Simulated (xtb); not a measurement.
Run report: BSiH$_{3}$Cl$_{2}$O, geometry relaxation (part 1 of 3)

- system: BSiH$_{3}$Cl$_{2}$O
- method: GFN1-xTB (xtb 6.7.1 later snapshot)

The geometry comes from this level: GFN2-xTB.

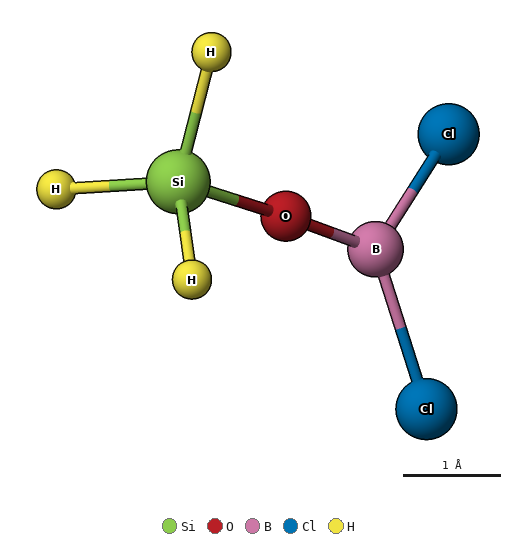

Fig. 1: The input geometry (ball-and-stick view, seen at a tilt).

**Summary**

```csv
quantity,value
outcome,converged
electrons treated,30
total energy,−18.303525 hartree
dispersion energy,−0.003111 hartree
basis functions,44
HOMO,−12.61 eV
LUMO,−6.88 eV
dipole moment,1.07 D
hardware,"1 thread of Arm Neoverse V2, 24 GiB of memory available, shared host"
peak memory,0.077 GiB
```

**Input (mol.xyz)**
```
8

Si    -0.226700    -0.294380     1.332690
O      0.040970     0.111490    -0.224160
B      0.250860     0.340060    -1.483650
Cl    -0.623180    -0.532780    -2.710850
Cl     1.423110     1.525950    -1.989700
H     -1.255540     0.647620     1.756050
H      1.060420    -0.112170     1.997120
H     -0.669940    -1.685790     1.322500
```

**File xtb.inp**
```
$chrg 0
$spin 0
$end
```

Command:
```bash
xtb mol.xyz --input xtb.inp --gfn 1 -o > out.txt
```

**Output**
```
* xtb version 6.7.1
   ID    Z sym.   atoms
    1   14 Si     1
    2    8 O      2
    3    5 B      3
    4   17 Cl     4, 5
    5    1 H      6-8

           -------------------------------------------------
          |                Calculation Setup                |
           -------------------------------------------------

          program call               : xtb mol.xyz --input xtb.inp --gfn 1 -o
          coordinate file            : mol.xyz
          omp threads                :                     1

           -------------------------------------------------
          |                 G F N 1 - x T B                 |
           -------------------------------------------------

      * Hamiltonian:
        H0-scaling (s, p, d)           1.850000    2.250000    2.000000
        zeta-weighting                 0.000000
      * Dispersion:
        s8                             2.400000
        a1                             0.630000
        a2                             5.000000
        s9                             0.000000
      * Repulsion:
        kExp                           1.500000
        rExp                           1.000000
      * Coulomb:
        alpha                          2.000000
        third order                    atomic
        anisotropic                    false
      * Halogen bond correction:
        rad-scale                      1.300000
        damping                        0.440000

          ...................................................
          :                      SETUP                      :
          :.................................................:
          :  # basis functions                  44          :
          :  # atomic orbitals                  41          :
          :  # shells                           19          :
          :  # electrons                        30          :
          :  # halogen bonds                     2          :
          :  max. iterations                   250          :
          :  Hamiltonian                  GFN1-xTB          :
          :  restarted?                      false          :
          :  GBSA solvation                  false          :
          :  PC potential                    false          :
          :  electronic temp.          300.0000000     K    :
          :  accuracy                    1.0000000          :
          :  -> integral cutoff          0.2500000E+02      :
          :  -> integral neglect         0.1000000E-07      :
          :  -> SCF convergence          0.1000000E-05 Eh   :
          :  -> wf. convergence          0.2000000E-04 e    :
          :  Broyden damping             0.4000000          :
          :  net charge                          0          :
          :  unpaired electrons                  0          :
          ...................................................

 iter      E             dE          RMSdq      gap      omega  full diag
   1    -18.3117175 -0.183117E+02  0.734E+00    6.23       0.0  T
   2    -18.3966505 -0.849330E-01  0.396E+00    6.18       1.0  T
   3    -18.3982840 -0.163354E-02  0.135E+00    5.83       1.0  T
   4    -18.3988701 -0.586081E-03  0.435E-01    6.20       1.0  T
   5    -18.4001695 -0.129939E-02  0.981E-02    6.01       1.0  T
   6    -18.4002165 -0.469895E-04  0.126E-02    6.03       2.8  T
   7    -18.4002177 -0.117728E-05  0.506E-03    6.04       7.0  T
   8    -18.4002175  0.222637E-06  0.707E-03    6.03       5.0  T
   9    -18.4002178 -0.357357E-06  0.796E-04    6.03      44.4  T
  10    -18.4002178 -0.441268E-08  0.326E-05    6.03    1084.8  T
  11    -18.4002178 -0.490274E-11  0.180E-06    6.03   19624.1  T

   *** convergence criteria satisfied after 11 iterations ***

         #    Occupation            Energy/Eh            Energy/eV
      -------------------------------------------------------------
         1        2.0000           -0.9222339             -25.0953
       ...           ...                  ...                  ...
         9        2.0000           -0.5029514             -13.6860
        10        2.0000           -0.4986526             -13.5690
        11        2.0000           -0.4785613             -13.0223
        12        2.0000           -0.4742663             -12.9054
        13        2.0000           -0.4697948             -12.7838
        14        2.0000           -0.4680576             -12.7365
        15        2.0000           -0.4636208             -12.6158 (HOMO)
        16                         -0.2419074              -6.5826 (LUMO)
        17                         -0.2093697              -5.6972
        18                         -0.1693553              -4.6084
        19                         -0.1665424              -4.5319
        20                         -0.1576995              -4.2912
       ...                                ...                  ...
        41                          1.3388254              36.4313
      -------------------------------------------------------------
                  HL-Gap            0.2217134 Eh            6.0331 eV
             Fermi-level           -0.3527641 Eh           -9.5992 eV

 SCC (total)                   0 d,  0 h,  0 min,  0.007 sec
 SCC setup                      ...        0 min,  0.000 sec (  0.901%)
 Dispersion                     ...        0 min,  0.000 sec (  0.402%)
 classical contributions        ...        0 min,  0.000 sec (  0.108%)
 integral evaluation            ...        0 min,  0.002 sec ( 22.345%)
 iterations                     ...        0 min,  0.003 sec ( 38.664%)
 molecular gradient             ...        0 min,  0.002 sec ( 35.300%)
 printout                       ...        0 min,  0.000 sec (  1.937%)

         :::::::::::::::::::::::::::::::::::::::::::::::::::::
         ::                     SUMMARY                     ::
         :::::::::::::::::::::::::::::::::::::::::::::::::::::
         :: total energy             -18.299697190517 Eh    ::
         :: gradient norm              0.065131325420 Eh/a0 ::
         :: HOMO-LUMO gap              6.033128787206 eV    ::
         ::.................................................::
         :: SCC energy               -18.400217822055 Eh    ::
         :: -> electrostatic           0.035201515731 Eh    ::
         :: repulsion energy           0.103669091973 Eh    ::
         :: dispersion energy         -0.003148460435 Eh    ::
         :: halogen bond corr.         0.000000000000 Eh    ::
         :: add. restraining           0.000000000000 Eh    ::
         :: total charge              -0.000000000000 e     ::
         :::::::::::::::::::::::::::::::::::::::::::::::::::::

      -----------------------------------------------------------
     |                   =====================                   |
     |                        A N C O P T                        |
     |                   =====================                   |
     |               Approximate Normal Coordinate               |
     |                Rational Function Optimizer                |
      -----------------------------------------------------------

          ...................................................
          :                      SETUP                      :
          :.................................................:
          :   optimization level            normal          :
          :   max. optcycles                   200          :
          :   ANC micro-cycles                  20          :
          :   degrees of freedom                18          :
          :.................................................:
          :   RF solver                   davidson          :
          :   write xtbopt.log                true          :
          :   linear?                        false          :
          :   energy convergence         0.5000000E-05 Eh   :
          :   grad. convergence          0.1000000E-02 Eh/α :
          :   maximum RF displ.          1.0000000          :
          :   Hlow (freq-cutoff)         0.1000000E-01      :
          :   Hmax (freq-cutoff)         5.0000000          :
          :   S6 in model hess.         20.0000000          :
          ...................................................

generating ANC from exact Hessian ...
Using Lindh-Hessian (1995)
 Shifting diagonal of input Hessian by    9.8383799774132714E-003
 Lowest  eigenvalues of input Hessian
    0.000000    0.000000    0.000000    0.000000    0.000000    0.000000
    0.010000    0.010101    0.011045    0.033690    0.034086    0.036999
    0.040602    0.057291    0.102369    0.122583    0.254604    0.371674
 Highest eigenvalues
    0.473295    0.646482    0.705933    1.096048    1.411114    2.312927

........................................................................
.............................. CYCLE    1 ..............................
........................................................................

 iter      E             dE          RMSdq      gap      omega  full diag
   1    -18.4002178 -0.184002E+02  0.280E-06    6.03       0.0  T
   2    -18.4002178 -0.319744E-13  0.385E-07    6.03   91753.1  T
   3    -18.4002178 -0.248690E-13  0.960E-08    6.03  100000.0  T
     SCC iter.                  ...        0 min,  0.001 sec
     gradient                   ...        0 min,  0.002 sec
 * total energy  :   -18.2996972 Eh     change       -0.3907985E-13 Eh
   gradient norm :     0.0651313 Eh/α   predicted     0.0000000E+00 (-100.00%)
   displ. norm   :     0.1878200 α      lambda       -0.4866234E-02
   maximum displ.:     0.1666935 α      in ANC's #7, #13, #9, ...

........................................................................
.............................. CYCLE    2 ..............................
........................................................................

 iter      E             dE          RMSdq      gap      omega  full diag
   1    -18.3957162 -0.183957E+02  0.120E-01    5.87       0.0  T
   2    -18.3957602 -0.439928E-04  0.597E-02    5.89       1.0  T
   3    -18.3957621 -0.188197E-05  0.223E-02    5.89       1.6  T
   4    -18.3957624 -0.246344E-06  0.471E-03    5.89       7.5  T
   5    -18.3957624 -0.694372E-07  0.135E-03    5.89      26.1  T
   6    -18.3957624 -0.508093E-08  0.372E-04    5.89      95.2  T
   7    -18.3957624 -0.138183E-09  0.785E-05    5.89     450.5  T
   8    -18.3957624 -0.689937E-11  0.217E-06    5.89   16270.5  T
     SCC iter.                  ...        0 min,  0.002 sec
     gradient                   ...        0 min,  0.003 sec
 * total energy  :   -18.3028810 Eh     change       -0.3183833E-02 Eh
   gradient norm :     0.0266022 Eh/α   predicted    -0.2518953E-02 ( -20.88%)
   displ. norm   :     0.1823140 α      lambda       -0.1241424E-02
   maximum displ.:     0.1354560 α      in ANC's #2, #7, #3, ...

........................................................................
.............................. CYCLE    3 ..............................
........................................................................

 iter      E             dE          RMSdq      gap      omega  full diag
   1    -18.3918772 -0.183919E+02  0.810E-02    5.72       0.0  T
   2    -18.3919006 -0.233268E-04  0.385E-02    5.71       1.0  T
   3    -18.3919016 -0.108407E-05  0.151E-02    5.70       2.3  T
   4    -18.3919017 -0.101139E-06  0.347E-03    5.70      10.2  T
   5    -18.3919018 -0.346930E-07  0.998E-04    5.70      35.4  T
   6    -18.3919018 -0.261371E-08  0.257E-04    5.70     137.6  T
   7    -18.3919018 -0.660023E-10  0.597E-05    5.70     592.3  T
   8    -18.3919018 -0.425260E-11  0.293E-06    5.70   12052.8  T
     SCC iter.                  ...        0 min,  0.002 sec
     gradient                   ...        0 min,  0.002 sec
 * total energy  :   -18.3027811 Eh     change        0.9992131E-04 Eh
   gradient norm :     0.0130104 Eh/α   predicted    -0.6413444E-03 (-741.85%)
   displ. norm   :     0.2026892 α      lambda       -0.1837482E-02
   maximum displ.:     0.1580152 α      in ANC's #2, #3, #7, ...

........................................................................
.............................. CYCLE    4 ..............................
........................................................................

 iter      E             dE          RMSdq      gap      omega  full diag
   1    -18.3912196 -0.183912E+02  0.508E-02    5.68       0.0  T
   2    -18.3912327 -0.130296E-04  0.212E-02    5.67       1.7  T
   3    -18.3912334 -0.681751E-06  0.939E-03    5.66       3.8  T
   4    -18.3912334 -0.547497E-07  0.248E-03    5.66      14.2  T
   5    -18.3912334 -0.146989E-07  0.711E-04    5.66      49.8  T
   6    -18.3912334 -0.109399E-08  0.151E-04    5.66     234.0  T
   7    -18.3912334 -0.224389E-10  0.110E-05    5.66    3214.5  T
     SCC iter.                  ...        0 min,  0.001 sec
     gradient                   ...        0 min,  0.002 sec
 * total energy  :   -18.3032352 Eh     change       -0.4540787E-03 Eh
   gradient norm :     0.0104060 Eh/α   predicted    -0.9564871E-03 ( 110.64%)
   displ. norm   :     0.0802199 α      lambda       -0.5017999E-03
   maximum displ.:     0.0557695 α      in ANC's #7, #2, #3, ...

........................................................................
.............................. CYCLE    5 ..............................
........................................................................

 iter      E             dE          RMSdq      gap      omega  full diag
   1    -18.3934630 -0.183935E+02  0.457E-02    5.74       0.0  T
   2    -18.3934694 -0.643876E-05  0.227E-02    5.74       1.6  T
   3    -18.3934697 -0.249025E-06  0.869E-03    5.75       4.1  T
   4    -18.3934697 -0.407686E-07  0.175E-03    5.75      20.2  T
   5    -18.3934697 -0.966313E-08  0.484E-04    5.75      73.0  T
   6    -18.3934697 -0.680778E-09  0.145E-04    5.75     244.0  T
   7    -18.3934697 -0.189964E-10  0.428E-05    5.75     825.8  T
     SCC iter.                  ...        0 min,  0.001 sec
     gradient                   ...        0 min,  0.002 sec
 * total energy  :   -18.3034756 Eh     change       -0.2404654E-03 Eh
   gradient norm :     0.0034476 Eh/α   predicted    -0.2525143E-03 (   5.01%)
   displ. norm   :     0.0105815 α      lambda       -0.1599471E-04
   maximum displ.:     0.0049261 α      in ANC's #6, #3, #9, ...

........................................................................
.............................. CYCLE    6 ..............................
........................................................................

 iter      E             dE          RMSdq      gap      omega  full diag
   1    -18.3934117 -0.183934E+02  0.747E-03    5.74       0.0  T
   2    -18.3934120 -0.258777E-06  0.320E-03    5.74      11.1  T
   3    -18.3934120 -0.180351E-07  0.130E-03    5.74      27.2  T
   4    -18.3934120 -0.909928E-09  0.319E-04    5.74     110.8  T
   5    -18.3934120 -0.186098E-09  0.771E-05    5.74     458.4  T
   6    -18.3934120 -0.140084E-10  0.203E-05    5.74    1744.5  T
     SCC iter.                  ...        0 min,  0.001 sec
     gradient                   ...        0 min,  0.002 sec
 * total energy  :   -18.3034879 Eh     change       -0.1223475E-04 Eh
   gradient norm :     0.0019126 Eh/α   predicted    -0.7997900E-05 ( -34.63%)
   displ. norm   :     0.0381052 α      lambda       -0.2101291E-04
   maximum displ.:     0.0224316 α      in ANC's #3, #6, #10, ...

........................................................................
.............................. CYCLE    7 ..............................
........................................................................

 iter      E             dE          RMSdq      gap      omega  full diag
   1    -18.3936387 -0.183936E+02  0.142E-02    5.73       0.0  T
   2    -18.3936397 -0.101215E-05  0.593E-03    5.72       6.0  T
   3    -18.3936398 -0.835591E-07  0.246E-03    5.72      14.4  T
   4    -18.3936398 -0.488650E-08  0.686E-04    5.72      51.6  T
   5    -18.3936398 -0.354440E-09  0.149E-04    5.72     236.9  T
   6    -18.3936398 -0.340705E-10  0.315E-05    5.72    1120.8  T
     SCC iter.                  ...        0 min,  0.001 sec
     gradient                   ...        0 min,  0.002 sec
 * total energy  :   -18.3035036 Eh     change       -0.1573364E-04 Eh
   gradient norm :     0.0023845 Eh/α   predicted    -0.1051460E-04 ( -33.17%)
   displ. norm   :     0.0124179 α      lambda       -0.6245463E-05
   maximum displ.:     0.0074872 α      in ANC's #3, #2, #6, ...

........................................................................
.............................. CYCLE    8 ..............................
........................................................................
```

Time and hardware: the xtb run behind this (8 atoms in its input) took 0.08 s (wall time) on one thread of Arm Neoverse V2. The machine was shared with other jobs, which can slow a run.
